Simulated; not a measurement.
| atom | x (Å) | y (Å) | z (Å) |
| --- | --- | --- | --- |
| Ge | -1.0456 | -0.2362 | 0.7972 |
| F | -0.1584 | -1.9880 | 0.0421 |
| H | -0.2643 | -1.1370 | -0.6916 |
| C | 0.7171 | 0.4480 | 1.4233 |
| C | -0.6157 | 0.1060 | -1.3219 |
| H | 0.9258 | 0.0393 | 2.4156 |
| H | 0.6579 | 1.5372 | 1.5250 |
| H | 1.5433 | 0.1987 | 0.7559 |
| H | -0.6166 | 1.1794 | -1.0968 |
| H | 0.3213 | -0.0395 | -1.8791 |
| H | -1.4647 | -0.1080 | -1.9697 |

A transition-state structure; geometry: PBE0-D4/def2-TZVP.

Computed with RKS PBE0-D4/def2-TZVPP.

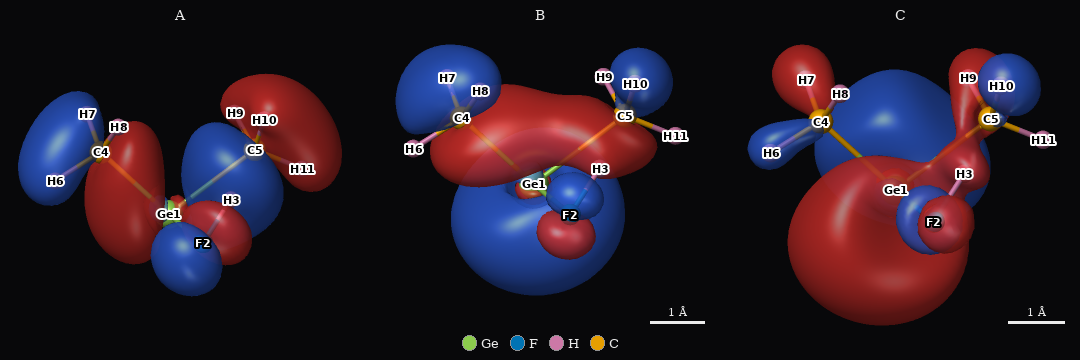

C2H7FGe. Three frontier orbitals at ±0.08 Å⁻³ᐟ² (blue and red are the two phases), in no order.

**Order the three orbitals by energy and name them.**

A is the HOMO−1 (−8.39 eV). By Hirshfeld shares it lies mainly on C5 (about 30 %), Ge1 (about 20 %), F2 (about 15 %) and C4 (about 15 %). B is the HOMO (−6.56 eV). Its weight (Hirshfeld) is mainly on Ge1 (about 60 %), C4 (about 20 %) and C5 (about 5 %). C is the LUMO (−1.06 eV). It lies mainly on Ge1 (about 75 %) and F2 (about 10 %).

**What is the HOMO–LUMO gap?**

5.50 eV between the orbital energies.

The PBE0-D4/def2-TZVPP run behind this (11 atoms in its input) took 1.6 s of wall time on 8 threads of Arm Neoverse V1. Launch command: `dft run in.yaml --threads 8 --pin off --events-out ev --progress --plain --max-ram 19148MiB`. The host was shared with other jobs. The program was a development build.
